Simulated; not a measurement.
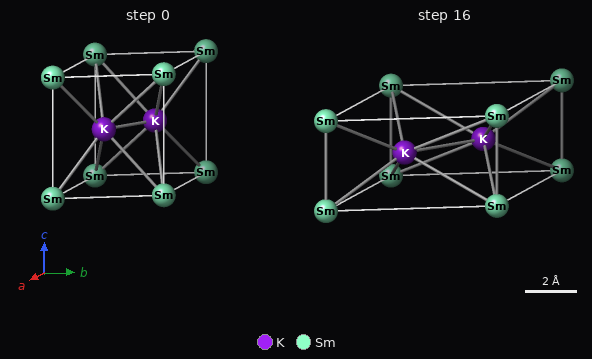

The structure of a crystal of K₂Sm (a generated structure, set up in P6/mmm) (coarse preliminary run) before (left) and after (right) a relaxation, at one scale.

A ball-and-stick model of the cell of the calculation, seen slightly off an axis.

Computed with an electronic-structure code, DFT PBE, scalar-relativistic, plane waves, PAW; 4f electrons in the core of a trivalent norm-conserving potential.

Input file:
```yaml
crystal:
  lattice:
    - [4.45356769, 0.0, 0.0]
    - [-2.22678384, 3.85690276, 0.0]
    - [0.0, 0.0, 4.93580102]
  atoms:
    - { symbol: K, position: [0.33333333, 0.66666667, 0.5] }
    - { symbol: K, position: [0.66666667, 0.33333333, 0.5] }
    - { symbol: Sm, position: [0.0, 0.0, 0.0] }
basis:
  ecutwfc: 690
kpoints:
  mp_grid: { grid: [6, 6, 4] }
hamiltonian:
  xc: pbe
  pseudopotentials:
    kind: paw
    paw: { Sm: "pseudopotentials/pbe/nc/lanthanide_3plus/Sm.nc.paw" }
scf:
  occupations: { method: gaussian, width: 0.1 }
  lower_state_search: "off"
output:
  forces: true
  stress: true
  eigenvalues: true
relax:
  adjacent_minimum: "off"
  f_tol: 0.04
  max_steps: 70
  cell: { stress_tol: 0.4 }
```

Launched with:
```bash
dft run input.yaml --threads 1 --pin off --max-ram 2560MiB --backend cpu --events-out ev --progress --plain --runs-dir out
```

> Summarise the run.

Over 14 accepted moves (16 points after the start) the energy falls by 1110 meV per atom. All forces vanish by symmetry, so only the cell relaxes. Pressure: 15.42 GPa at the start and 0.21 GPa at the end. At 2 points the geometry stayed and the basis and grid were re-selected for the new cell (energy shift of 150 meV per atom at most each time). The atoms keep their places relative to the cell (all moves are under 0.005 Å). The drawn cell changes as follows: a = b 4.454 → 6.858 Å (+54.0 %), c 4.936 → 3.669 Å (−25.7 %); the volume changes by +76.3 %. Among the contacts that change: K1–K2 2.571 → 3.959 Å, K1–K1 4.936 → 3.669 Å, Sm3–Sm3 4.936 → 3.669 Å, K1–Sm3 3.564 → 4.364 Å. The space group stays P6/mmm (No. 191).

Run time: the PBE cell relaxation behind this (3 atoms in its input) took 85 s of wall time on one thread of Arm Neoverse V1, with a peak memory of 0.44 GiB. The host was shared, so the time is rough. The program was a development build.
